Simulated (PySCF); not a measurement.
## Electronic structure of C$_{2}$H$_{8}$NSSi (SMILES C[C@H]([S])[SiH2]N) (doublet) in real space

```json
{"atom": "C", "x (Å)": "1.6561", "y (Å)": "-0.2378", "z (Å)": "0.1469"}
{"atom": "C", "x (Å)": "0.6316", "y (Å)": "0.7633", "z (Å)": "-0.3455"}
{"atom": "S", "x (Å)": "0.2992", "y (Å)": "2.0554", "z (Å)": "0.8270"}
{"atom": "Si", "x (Å)": "-1.0914", "y (Å)": "-0.0493", "z (Å)": "-0.6858"}
{"atom": "N", "x (Å)": "-1.5565", "y (Å)": "-0.7063", "z (Å)": "0.8278"}
{"atom": "H", "x (Å)": "2.6100", "y (Å)": "0.2536", "z (Å)": "0.3388"}
{"atom": "H", "x (Å)": "1.3202", "y (Å)": "-0.7047", "z (Å)": "1.0697"}
{"atom": "H", "x (Å)": "1.8085", "y (Å)": "-1.0143", "z (Å)": "-0.6005"}
{"atom": "H", "x (Å)": "0.9620", "y (Å)": "1.2365", "z (Å)": "-1.2709"}
{"atom": "H", "x (Å)": "-0.8787", "y (Å)": "-1.1749", "z (Å)": "-1.5958"}
{"atom": "H", "x (Å)": "-1.9352", "y (Å)": "0.9897", "z (Å)": "-1.2831"}
{"atom": "H", "x (Å)": "-2.3902", "y (Å)": "-1.2660", "z (Å)": "0.8953"}
{"atom": "H", "x (Å)": "-1.4400", "y (Å)": "-0.1447", "z (Å)": "1.6583"}
```

Geometry: GFN2-xTB.

Theory: PySCF 2.14.0, density-fitted response routines, UKS B3LYP, pcH-1 on C H N S Si, non-relativistic, mean-field spin-orbit, GIAO.

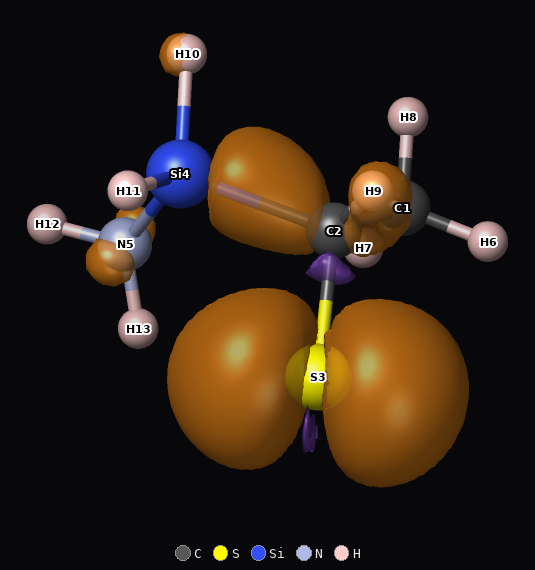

Figure 1. Isosurfaces of the spin density (α minus β) at +0.015 (orange) and −0.015 e/Å³ (purple), seen from one side.

**Where is the unpaired spin?**

The unpaired spin (1 electron) lies mostly on S3 (about 0.8) and C2 (about 0.1), in electrons by Hirshfeld's partition.

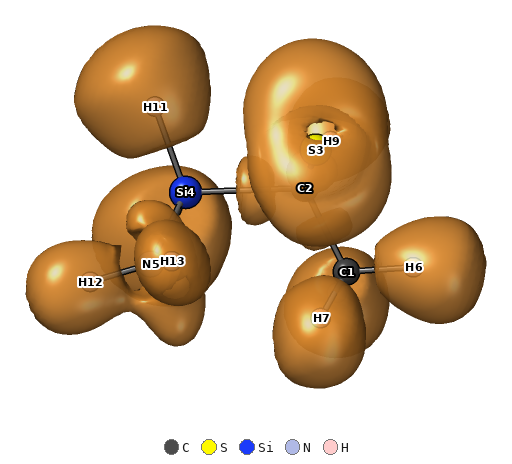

Figure 2. Isosurface of the electron localisation function at 0.8 (orange), seen at a tilt. Only the valence region is drawn (cores and ρ < 0.01 e/Å³ removed).

**Describe the localisation domains.**

The surface consists of one region between bonded C–C atoms (shared pairs), one region between bonded C–S atoms (shared pairs), one region between bonded C–Si atoms (shared pairs), six regions around hydrogen nuclei, one ring or bowl of non-bonding electrons around S and one joined region spread over several atoms (H, N), in which their bonds and any lone pairs are merged. Along the contacts the grid gives the following. C–C (1.51 Å): the ELF peaks at about 0.95 between the atoms: a shared electron pair. Si–N (1.71 Å): the ELF peaks at about 0.90 between the atoms, as expected for a shared but strongly polarised pair.

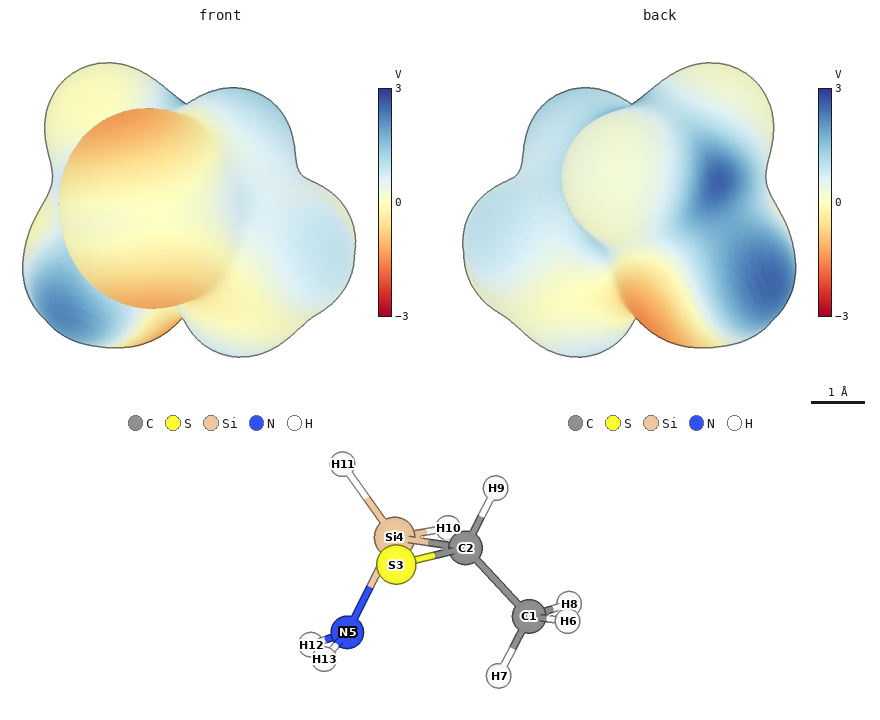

Figure 3. The molecular electrostatic potential painted on the density surface at 0.004 e/bohr³, seen from the front and from behind; red is negative and blue positive. The bare structure is drawn below in the same view.

**Which sites attract a positive test charge, and which a negative one?**

A positive charge is drawn to the negative regions and a negative charge to the positive ones. The most negative region (about −1.4 V, or −32 kcal/mol for a unit charge) lies over N5, the most positive (about +2.5 V, or +58 kcal/mol for a unit charge) over Si4 and H12. N5 is a likely acceptor of a hydrogen bond.

Timing: the PySCF run behind this (13 atoms in its input) took 86 s on one thread of Intel Xeon Platinum 8375C, with a peak memory of 0.86 GiB. The host was shared with other jobs.
